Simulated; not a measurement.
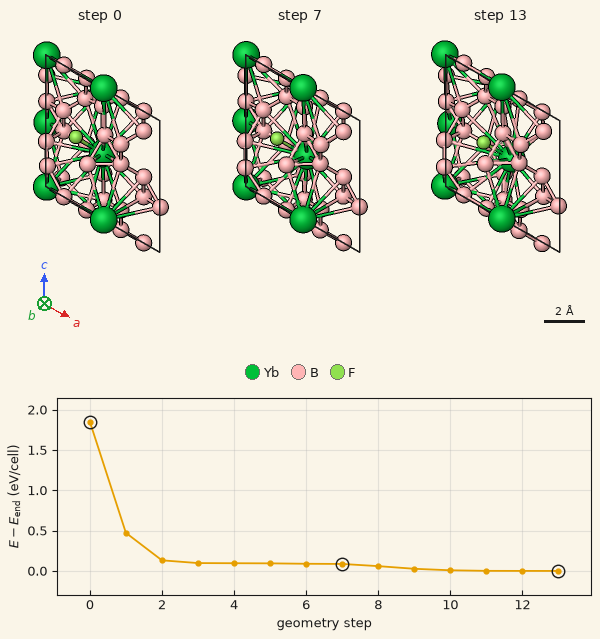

Frames of a relaxation of a defect cell of composition Yb4B24F, marked on the history of the run. The picture is a ball-and-stick view of the cell of the calculation (origin shifted), seen along the b axis.

Atoms near the defect were shaken at random by about 0.05 Å in each direction, so part of the fall in energy undoes that.

Computed with DFT r2SCAN, scalar-relativistic, plane waves, PAW. (plane-wave cutoff 500 eV; k-point mesh 4 × 4 × 4; occupations gaussian; smearing width 0.05 eV; mesh shifted by (0.5, 0.5, 0.5); no spin polarisation; atoms relaxed in a fixed cell; force threshold 0.03 eV/Å; at most 40 steps)

### What happens along the run?

Over 13 geometry steps the energy falls by 1.852 eV per cell of the calculation. The largest force component goes from 4.8 to 0.03 eV/Å. The largest moves, 0.61 Å, are those of Yb and F atoms. By element the largest moves are Yb 0.61 Å, F 0.61 Å, B 0.20 Å. The cell stays as it was. Some distances before and after: B–Yb 2.925 → 3.563 Å, B–Yb 2.962 → 3.563 Å, B–Yb 2.993 → 3.563 Å, B–Yb 3.077 → 3.563 Å. Bond angles that change, for instance: Yb–F–Yb 176.3° → 180.0°. From step 0 to 7: a Yb atom moves most (0.29 Å), energy −1.766 eV per cell of the calculation. From step 7 to 13: the F atom moves most (0.47 Å), energy −86.8 meV per cell of the calculation.

Limits of the set-up: the cell has an odd number of electrons but was run without spin polarisation; the periodic images lie only 7.1 Å apart, so the values are limited by the cell's size; 4f states are treated without a Hubbard U.

The r2SCAN relaxation behind this (29 atoms in its input) took 20 min (wall time) on 8 threads of Arm Neoverse V1, with a peak memory of 3 GiB. Launch command: `dft run input.yaml --threads 8 --pin off --max-ram 14336MiB --backend cpu --events-out ev --progress --plain --runs-dir out`. The host was shared with other jobs. The program was a development build.
